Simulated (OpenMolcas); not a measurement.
## Single-point calculation, with input and output: C8H4Cr (part 2 of 3)

C8H4Cr (Cr(CCH)4), multiplicity 5, SMILES C#[C][Cr]([C]#C)([C]#C)[C]#C; NEVPT2/ANO-RCC-VDZ, DKH2 (OpenMolcas 26.06). The run did not end well. The geometry is that of the parent species in another charge or spin state. The geometry comes from this level: GFN2-xTB. The run did not end well; see the last part.

Geometry of the input (Å):
```
Cr 0.0021  -0.0008  -0.0040
C  0.0002  0.0010  1.9336
C  -0.0036  -0.0016  3.1453
H  -0.0105  -0.0023  4.2007
C  1.8300  -0.0005  -0.6476
C  2.9735  -0.0004  -1.0484
H  3.9703  0.0003  -1.3952
C  -0.9116  1.5821  -0.6495
C  -1.4811  2.5738  -1.0503
H  -1.9772  3.4372  -1.4005
C  -0.9156  -1.5810  -0.6484
C  -1.4883  -2.5722  -1.0456
H  -1.9883  -3.4356  -1.3900
```

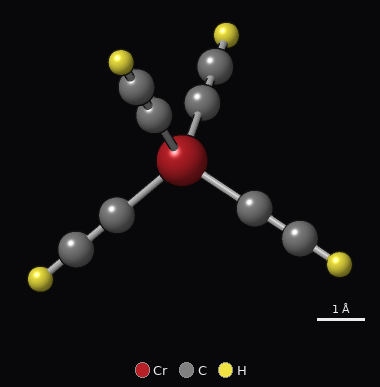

Fig. 1: The structure as given in the input (ball-and-stick view, seen at a tilt). Sticks mark near contacts.

### Log, continued
```
++    Optimization specifications:
      ----------------------------

      RASSCF algorithm: LK RI/DF
      Maximum number of macro iterations       200
      Maximum number of SX iterations          100
      Threshold for RASSCF energy            1.000E-08
      Threshold for max MO rotation          1.000E-01
      Threshold for max BLB element          1.000E-04
      Level shift parameter                  5.000E-01
      Make Quasi-Newton update
--

      The MO-coefficients are taken from the file:
      step2.RasOrb
      Title: RASSCF average (pseudo-natural) orbitals

      Total molecular charge    0.00

      ************************************************************************************************************************
      *                                            Wave function control section                                             *
      ************************************************************************************************************************

                                         RASSCF iterations: Energy and convergence statistics
                                         ----------------------------------------------------

          iter iter root      energy       change     param      element    value   shift minimum  type update hh:mm:ss
 Nr of preliminary CI iterations:   5
      Total energies have been shifted. Add                -1000.00 au
        1   1   37    1  -354.45132345    0.00E+00  -3.14E-02   15 107 1  5.62E-02*  0.47   0.00    SX    NO    0:00:00
        2   4    7    1  -354.46758613   -1.63E-02* -1.20E-02   15 107 1 -2.62E-02*  0.48   0.00    SX    NO    0:00:00
        3   1    7    1  -354.46847888   -8.93E-04* -5.29E-03   15 107 1  1.69E-02*  0.48   0.00    SX    NO    0:00:00
        4   5    6    1  -354.46937423   -8.95E-04*  2.09E-03   15 107 1 -3.64E-03*  0.48   0.00    SX    NO    0:00:00
        5   1    6    1  -354.46945400   -7.98E-05* -6.33E-03   15 107 1  4.29E-03*  0.48   2.50    QN   YES    0:00:00
        6   6    6    1  -354.46952091   -6.69E-05* -1.73E-03   15 107 1  3.33E-03*  0.48   0.70    QN   YES    0:00:00
        7   4    6    1  -354.46956213   -4.12E-05* -5.09E-03   15 107 1  3.40E-03*  0.48   1.34    QN   YES    0:00:00
        8   4    6    1  -354.46959333   -3.12E-05*  1.43E-02   26  63 1  7.09E-04*  0.48   1.96    QN   YES    0:00:00
        9   6    6    1  -354.46965233   -5.90E-05*  4.05E-02   15 107 1 -2.81E-03*  0.49   1.56    QN   YES    0:00:00
       10   7    7    1  -354.46978765   -1.35E-04*  4.34E-02   15 107 1 -8.65E-03*  0.49   1.18    QN   YES    0:00:00
       11   6    7    1  -354.46992012   -1.32E-04*  5.60E-02   15 107 1 -1.04E-02*  0.50   1.24    QN   YES    0:00:00
       12   7    7    1  -354.47005451   -1.34E-04* -5.15E-03   15 107 1 -1.04E-02*  0.51   1.04    QN   YES    0:00:00
       13   5    6    1  -354.47014115   -8.66E-05* -7.49E-03   15 107 1 -3.13E-03*  0.51   2.50    LS   YES    0:00:00
       14   6    6    1  -354.47016515   -2.40E-05*  1.06E-03   15 107 1  3.42E-03*  0.52   0.71    QN   YES    0:00:00
       15   7    6    1  -354.47020062   -3.55E-05* -5.68E-03   26  63 1 -7.65E-04*  0.52   1.32    QN   YES    0:00:00
       16   7    7    1  -354.47029107   -9.04E-05* -1.14E-02   14 104 1 -2.36E-03*  0.53   1.05    QN   YES    0:00:00
       17   7    8    1  -354.47048394   -1.93E-04*  2.11E-02   15 107 1 -5.02E-03*  0.55   1.24    QN   YES    0:00:00
       18   8    7    1  -354.47016861    3.15E-04*  2.00E-02   30  53 1 -5.73E-03*  0.52  -0.50    LS   YES    0:00:00
       19   7    8    1  -354.47045853   -2.90E-04* -1.80E-02   14 104 1 -4.75E-03*  0.55   1.17    QN   YES    0:00:00
       20   7    9    1  -354.47095014   -4.92E-04* -8.66E-03   15 107 1 -4.83E-03*  0.57   1.50    LS   YES    0:00:00
       21   6    9    1  -354.47126884   -3.19E-04*  7.94E-03   15 107 1 -5.71E-03*  0.57   1.83    SX   YES    0:00:00
       22   7   10    1  -354.47216482   -8.96E-04*  1.14E-01*  26  36 1 -5.68E-03*  0.57   1.39    QN   YES    0:00:00
       23   8  101    1  -354.47351494   -1.35E-03*  5.31E-02   15 107 1  4.75E-02*  0.52   0.65    QN   YES    0:00:00
       24   7   15    1  -354.47745270   -3.94E-03* -2.52E-02    2 104 1 -1.72E-02*  0.55   0.67    QN   YES    0:00:00
       25   5   15    1  -354.47967156   -2.22E-03* -3.11E-02   15 107 1  1.79E-02*  0.55   2.50    LS   YES    0:00:00
       26   5   18    1  -354.48177989   -2.11E-03*  5.87E-02   15 107 1  2.07E-02*  0.55   1.74    QN   YES    0:00:00
       27   5   17    1  -354.48471534   -2.94E-03* -5.28E-02   15 107 1  2.11E-02*  0.55   1.18    QN   YES    0:00:00
       28   4   16    1  -354.48619966   -1.48E-03* -9.62E-02   15 107 1  1.22E-02*  0.55   1.33    QN   YES    0:00:00
       29   5   15    1  -354.48883252   -2.63E-03* -3.05E-02   26  63 1  1.13E-02*  0.55   1.14    QN   YES    0:00:00
       30   4   16    1  -354.49118116   -2.35E-03* -7.05E-02   15 107 1 -1.25E-02*  0.55   2.22    QN   YES    0:00:00
       31   5   19    1  -354.49571970   -4.54E-03*  1.55E-01*  15 107 1 -1.82E-02*  0.54   2.50    QN   YES    0:00:00
       32   5   60    1  -354.50494290   -9.22E-03*  1.46E-01*  15 107 1 -3.05E-02*  0.50   1.52    QN   YES    0:00:00
       33   5  101    1  -354.50980344   -4.86E-03* -2.43E-02   15 107 1 -4.10E-02*  0.46   0.88    QN   YES    0:00:00
       34   3  101    1  -354.51683431   -7.03E-03*  1.08E-01*  15 107 1 -3.15E-02*  0.46   2.50    QN   YES    0:00:00
       35   5   30    1  -354.53460152   -1.78E-02*  4.06E-02   33  40 1  2.17E-02*  0.45   1.44    QN   YES    0:00:00
       36   4   30    1  -354.54466861   -1.01E-02*  6.50E-02   15 107 1  1.83E-02*  0.44   1.25    QN   YES    0:00:00
       37   3   27    1  -354.54806784   -3.40E-03* -3.77E-02   15 107 1  1.50E-02*  0.43   1.00    QN   YES    0:00:00
       38   4   26    1  -354.55121255   -3.14E-03* -3.05E-02   15 107 1  9.03E-03*  0.44   1.50    QN   YES    0:00:00
       39   4   23    1  -354.55277415   -1.56E-03* -2.91E-02   27  42 1 -5.10E-03*  0.44   1.67    QN   YES    0:00:00
       40   4   22    1  -354.55357868   -8.05E-04* -2.31E-02   26  63 1  4.25E-03*  0.44   1.62    QN   YES    0:00:00
       41   4   22    1  -354.55401222   -4.34E-04* -1.62E-02   15 107 1 -3.03E-03*  0.44   1.65    QN   YES    0:00:00
       42   4   21    1  -354.55426413   -2.52E-04* -1.32E-02   29  51 1  1.40E-03*  0.44   1.63    QN   YES    0:00:00
       43   4   21    1  -354.55440921   -1.45E-04* -1.56E-02   26  63 1 -1.20E-03*  0.44   1.68    QN   YES    0:00:00
       44   5   20    1  -354.55451419   -1.05E-04*  2.04E-02   26  63 1 -1.46E-03*  0.44   1.81    QN   YES    0:00:00
       45   5   21    1  -354.55461932   -1.05E-04*  3.06E-02   15 107 1  1.38E-03*  0.44   1.92    QN   YES    0:00:00
       46   5   21    1  -354.55475520   -1.36E-04* -4.97E-02   26  36 1  1.44E-03*  0.44   2.06    QN   YES    0:00:00
       47   6   22    1  -354.55496151   -2.06E-04* -7.27E-02   33  53 1  1.79E-03*  0.43   1.93    QN   YES    0:00:00
       48   6   23    1  -354.55524778   -2.86E-04* -7.10E-02   26  63 1  2.50E-03*  0.43   1.54    QN   YES    0:00:00
       49   5   24    1  -354.55557790   -3.30E-04* -5.76E-02   26  63 1  3.40E-03*  0.43   1.59    QN   YES    0:00:00
       50   5   23    1  -354.55604511   -4.67E-04* -3.83E-02   26  63 1  3.42E-03*  0.43   1.89    QN   YES    0:00:00
       51   5   23    1  -354.55659743   -5.52E-04* -3.10E-02   27  42 1 -2.85E-03*  0.43   1.81    QN   YES    0:00:00
       52   4   23    1  -354.55703157   -4.34E-04* -2.35E-02   36  53 1 -1.74E-03*  0.43   1.81    QN   YES    0:00:00
       53   4   23    1  -354.55739787   -3.66E-04* -3.23E-02   33  40 1  1.91E-03*  0.43   1.59    QN   YES    0:00:00
       54   4   23    1  -354.55764027   -2.42E-04* -2.49E-02   26  63 1 -2.22E-03*  0.43   1.31    QN   YES    0:00:00
       55   4   23    1  -354.55783680   -1.97E-04*  1.05E-02   26  40 1 -1.90E-03*  0.43   1.11    QN   YES    0:00:00
       56   4   22    1  -354.55795594   -1.19E-04* -4.87E-03   15 107 1  1.04E-03*  0.43   1.81    QN   YES    0:00:00
       57   4   21    1  -354.55803201   -7.61E-05*  4.56E-03   33  47 1 -6.82E-04*  0.43   1.44    QN   YES    0:00:00
       58   4   21    1  -354.55806640   -3.44E-05* -6.19E-03   26  63 1  7.38E-04*  0.43   1.98    QN   YES    0:00:00
       59   4   21    1  -354.55810100   -3.46E-05*  4.74E-03   28  49 1  5.89E-04*  0.43   1.54    QN   YES    0:00:00
       60   4   21    1  -354.55812094   -1.99E-05*  3.32E-03   15 107 1 -3.84E-04*  0.43   1.69    QN   YES    0:00:00
       61   4   18    1  -354.55813454   -1.36E-05* -2.25E-03   27  47 1  2.89E-04*  0.43   1.56    QN   YES    0:00:00
       62   4   20    1  -354.55814338   -8.84E-06* -3.14E-03   26  40 1 -3.33E-04*  0.43   1.76    QN   YES    0:00:00
       63   4   20    1  -354.55815118   -7.80E-06*  2.27E-03   26  40 1 -3.05E-04*  0.43   1.76    QN   YES    0:00:00
       64   5   19    1  -354.55815862   -7.44E-06* -3.05E-03   28  49 1 -3.02E-04*  0.43   1.92    QN   YES    0:00:00
       65   5   19    1  -354.55816683   -8.21E-06*  3.53E-03   37  55 1  3.22E-04*  0.43   2.00    QN   YES    0:00:00
       66   5   18    1  -354.55817601   -9.18E-06*  4.09E-03   26  63 1  3.54E-04*  0.43   2.12    QN   YES    0:00:00
       67   5   19    1  -354.55818627   -1.03E-05*  5.11E-03   26  63 1  2.79E-04*  0.42   2.31    LS   YES    0:00:00
       68   5   21    1  -354.55818872   -2.45E-06*  1.81E-03   26  50 1 -4.88E-04*  0.42   0.71    QN   YES    0:00:00
       69   4   20    1  -354.55819764   -8.92E-06*  5.14E-03   26  50 1 -3.47E-04*  0.42   2.50    QN   YES    0:00:00
       70   5   19    1  -354.55821532   -1.77E-05*  5.61E-03   26  68 1 -3.30E-04*  0.42   1.16    QN   YES    0:00:00
       71   5   20    1  -354.55822480   -9.48E-06*  7.96E-03   15 107 1  3.01E-04*  0.42   2.50    LS   YES    0:00:00
       72   6   21    1  -354.55823029   -5.49E-06*  1.11E-02   16 106 1 -4.46E-04*  0.42   2.50    LS   YES    0:00:00
       73   7   21    1  -354.55822155    8.75E-06*  3.68E-03   15  40 1 -7.37E-04*  0.42   0.10    QN   YES    0:00:00
       74   5   20    1  -354.55823747   -1.59E-05* -5.27E-03   17 104 1 -6.02E-04*  0.42   2.04    QN   YES    0:00:00
       75   5   16    1  -354.55825077   -1.33E-05*  5.90E-03   16 106 1  3.90E-04*  0.42   0.80    QN   YES    0:00:00
       76   5   17    1  -354.55826239   -1.16E-05*  4.08E-02    2  99 1 -3.27E-04*  0.42   2.50    QN   YES    0:00:00
       77   8   22    1  -354.55824518    1.72E-05*  1.64E-02   14  38 1  1.54E-03*  0.41   0.35    LS   YES    0:00:00
       78   7   20    1  -354.55827836   -3.32E-05*  7.39E-02   26  88 1  1.26E-03*  0.41   1.33    QN   YES    0:00:00
       79   8   21    1  -354.55796961    3.09E-04*  3.48E-02   14 104 1 -4.80E-03*  0.43   0.11    LS   YES    0:00:00
       80   6   17    1  -354.55821257   -2.43E-04*  8.47E-02   26  88 1 -2.23E-03*  0.42   2.01    QN   YES    0:00:00
       81   7   26    1  -354.55778609    4.26E-04*  3.38E-02   15 107 1 -5.60E-03*  0.41   0.26    LS   YES    0:00:00
       82   5   22    1  -354.55820126   -4.15E-04*  3.07E-02   26  88 1  3.21E-03*  0.41   1.46    QN   YES    0:00:00
       83   5   18    1  -354.55825309   -5.18E-05*  1.31E-02   14 104 1 -2.43E-03*  0.42   0.53    LS   YES    0:00:00
       84   5   21    1  -354.55827932   -2.62E-05* -7.92E-03   15 107 1 -1.53E-03*  0.42   1.07    QN   YES    0:00:00
       85   6   21    1  -354.55829113   -1.18E-05* -1.09E-02   15 107 1 -1.07E-03*  0.41   2.50    LS   YES    0:00:00
       86   6   22    1  -354.55828209    9.04E-06*  7.48E-03   14  38 1  1.39E-03*  0.41   0.20    QN   YES    0:00:00
       87   6   21    1  -354.55831446   -3.24E-05* -2.47E-03   14  40 1 -6.91E-04*  0.41   1.24    QN   YES    0:00:00
       88   4   18    1  -354.55833511   -2.07E-05* -9.42E-03   26  88 1 -4.08E-04*  0.41   1.17    QN   YES    0:00:00
       89   6   19    1  -354.55835679   -2.17E-05* -9.37E-02   26  88 1 -6.15E-04*  0.41   2.50    QN   YES    0:00:00
       90   8   29    1  -354.55779091    5.66E-04* -3.77E-02   14  38 1  8.77E-03*  0.38   0.19    LS   YES    0:00:00
       91   6   25    1  -354.55831418   -5.23E-04*  3.56E-02   14  38 1  3.62E-03*  0.39   1.33    QN   YES    0:00:00
       92   6   22    1  -354.55835591   -4.17E-05*  1.68E-02   14  40 1  1.50E-03*  0.40   0.46    LS   YES    0:00:00
       93   6   23    1  -354.55841535   -5.94E-05* -1.74E-02   26  55 1 -1.38E-03*  0.40   1.16    QN   YES    0:00:00
       94   6   23    1  -354.55840808    7.27E-06*  5.33E-03   14  38 1  1.98E-03*  0.39   0.36    QN   YES    0:00:00
       95   6   22    1  -354.55845895   -5.09E-05*  8.91E-03   14 104 1  1.68E-03*  0.39   1.53    QN   YES    0:00:00
       96   4   22    1  -354.55849800   -3.91E-05*  1.08E-02   26  55 1 -1.36E-03*  0.39   0.76    QN   YES    0:00:00
       97   6   21    1  -354.55853827   -4.03E-05* -7.40E-02   26  55 1 -1.52E-03*  0.39   2.50    QN   YES    0:00:00
       98   7   26    1  -354.55823831    3.00E-04* -3.08E-02   14  41 1 -6.84E-03*  0.38   0.23    LS   YES    0:00:00
       99   6   24    1  -354.55853585   -2.98E-04* -3.83E-02   14 104 1  3.12E-03*  0.38   1.38    QN   YES    0:00:00
      100   6   23    1  -354.55849196    4.39E-05* -1.54E-02   14  38 1 -1.65E-03*  0.39   0.35    LS   YES    0:00:00
      101   6   22    1  -354.55858413   -9.22E-05* -7.14E-02   26  55 1 -1.43E-03*  0.39   1.48    QN   YES    0:00:00
      102   7   26    1  -354.55763077    9.53E-04* -3.30E-02   14  41 1 -9.66E-03*  0.39   0.11    LS   YES    0:00:00
      103   5   25    1  -354.55841446   -7.84E-04* -4.03E-02   14 104 1  4.14E-03*  0.38   1.55    QN   YES    0:00:00
      104   5   23    1  -354.55855767   -1.43E-04* -1.50E-02   15 107 1 -1.74E-03*  0.38   0.59    LS   YES    0:00:00
      105   5   22    1  -354.55860550   -4.78E-05*  8.43E-03   15 107 1 -1.13E-03*  0.38   1.09    QN   YES    0:00:00
      106   4   23    1  -354.55862191   -1.64E-05* -2.41E-03   14  38 1  1.41E-03*  0.38   0.75    QN   YES    0:00:00
      107   4   23    1  -354.55864420   -2.23E-05*  4.49E-03   14  38 1  1.34E-03*  0.38   1.77    QN   YES    0:00:00
      108   4   22    1  -354.55866849   -2.43E-05*  1.80E-02   14 104 1 -1.14E-03*  0.38   1.26    QN   YES    0:00:00
      109   6   23    1  -354.55867430   -5.81E-06*  1.27E-02   14  38 1  1.53E-03*  0.38   0.54    QN   YES    0:00:00
      110   5   23    1  -354.55870941   -3.51E-05* -5.97E-03   40  81 1  9.42E-04*  0.38   1.30    QN   YES    0:00:00
      111   4   18    1  -354.55873098   -2.16E-05* -8.93E-03   26  63 1 -4.73E-04*  0.38   1.19    QN   YES    0:00:00
      112   5   22    1  -354.55874580   -1.48E-05* -1.22E-02   15 107 1 -5.01E-04*  0.38   2.50    LS   YES    0:00:00
      113   6   22    1  -354.55874161    4.20E-06* -2.53E-03   14  40 1  1.09E-03*  0.38   0.32    QN   YES    0:00:00
      114   4   22    1  -354.55875806   -1.65E-05*  1.20E-02   14  40 1  8.58E-04*  0.39   1.60    QN   YES    0:00:00
      115   6   21    1  -354.55877259   -1.45E-05* -5.19E-03   14  38 1 -7.50E-04*  0.38   0.96    QN   YES    0:00:00
      116   4   21    1  -354.55878497   -1.24E-05* -6.72E-02   14  38 1 -6.95E-04*  0.38   2.43    QN   YES    0:00:00
      117   7   24    1  -354.55874349    4.15E-05* -2.68E-02   40 107 1  2.06E-03*  0.39   0.35    LS   YES    0:00:00
      118   5   23    1  -354.55880368   -6.02E-05* -1.91E-02   15 107 1  1.83E-03*  0.39   1.43    QN   YES    0:00:00
      119   5   22    1  -354.55881785   -1.42E-05*  1.25E-02   14  38 1 -1.21E-03*  0.39   0.59    QN   YES    0:00:00
      120   4   22    1  -354.55883956   -2.17E-05* -4.32E-02   14  38 1 -1.06E-03*  0.39   1.77    QN   YES    0:00:00
      121   6   22    1  -354.55886343   -2.39E-05*  2.76E-03   26  55 1  1.24E-03*  0.39   0.84    QN   YES    0:00:00
      122   4   22    1  -354.55888663   -2.32E-05*  1.43E-02   26  55 1  1.33E-03*  0.39   2.50    QN   YES    0:00:00
      123   6   23    1  -354.55892198   -3.54E-05* -1.80E-02   14  38 1 -1.33E-03*  0.38   0.88    QN   YES    0:00:00
      124   4   23    1  -354.55894553   -2.35E-05* -8.17E-02   14  38 1 -1.13E-03*  0.38   2.20    QN   YES    0:00:00
      125   6   22    1  -354.55894099    4.54E-06* -2.72E-02   33  55 1 -9.51E-04*  0.39   0.46    LS   YES    0:00:00
      126   6   21    1  -354.55897160   -3.06E-05* -2.71E-02   15 107 1  1.31E-03*  0.39   1.40    QN   YES    0:00:00
      127   6   23    1  -354.55899237   -2.08E-05*  9.64E-03   26  55 1  8.32E-04*  0.38   0.91    QN   YES    0:00:00
      128   4   21    1  -354.55901651   -2.41E-05*  1.34E-02   40  48 1 -4.25E-04*  0.38   2.50    LS   YES    0:00:00
      129   4   18    1  -354.55903285   -1.63E-05* -1.80E-02   40  92 1  5.76E-04*  0.38   1.33    QN   YES    0:00:00
      130   4   18    1  -354.55905132   -1.85E-05*  2.42E-02   26  55 1 -4.43E-04*  0.38   2.39    QN   YES    0:00:00
      131   4   18    1  -354.55907642   -2.51E-05* -1.13E-02   14 104 1  6.06E-04*  0.38   1.67    QN   YES    0:00:00
      132   5   20    1  -354.55909315   -1.67E-05* -1.52E-02   26  55 1 -5.68E-04*  0.38   2.50    LS   YES    0:00:00
      133   5   22    1  -354.55909125    1.90E-06*  6.99E-03   28  55 1 -8.57E-04*  0.38   0.39    QN   YES    0:00:00
      134   5   20    1  -354.55910224   -1.10E-05*  1.48E-02   28  55 1 -8.37E-04*  0.38   2.10    QN   YES    0:00:00
      135   5   21    1  -354.55911349   -1.12E-05*  6.70E-03   14  41 1 -4.34E-04*  0.38   0.72    QN   YES    0:00:00
      136   5   20    1  -354.55912442   -1.09E-05*  9.44E-03   14  41 1 -3.75E-04*  0.38   2.50    LS   YES    0:00:00
      137   5   18    1  -354.55912982   -5.40E-06*  1.30E-02   28  55 1 -4.78E-04*  0.38   2.50    LS   YES    0:00:00
      138   6   19    1  -354.55911787    1.19E-05*  5.94E-03   28  55 1 -8.30E-04*  0.38   0.04    QN   YES    0:00:00
      139   5   18    1  -354.55913246   -1.46E-05* -6.23E-03   14 104 1 -9.96E-04*  0.38   1.77    QN   YES    0:00:00
```

Cost: the OpenMolcas run behind this (13 atoms in its input) lasted 80 s of wall time on one thread of Arm Neoverse V2. The command was `pymolcas step10.input > step10.log`. The host was shared with other jobs.
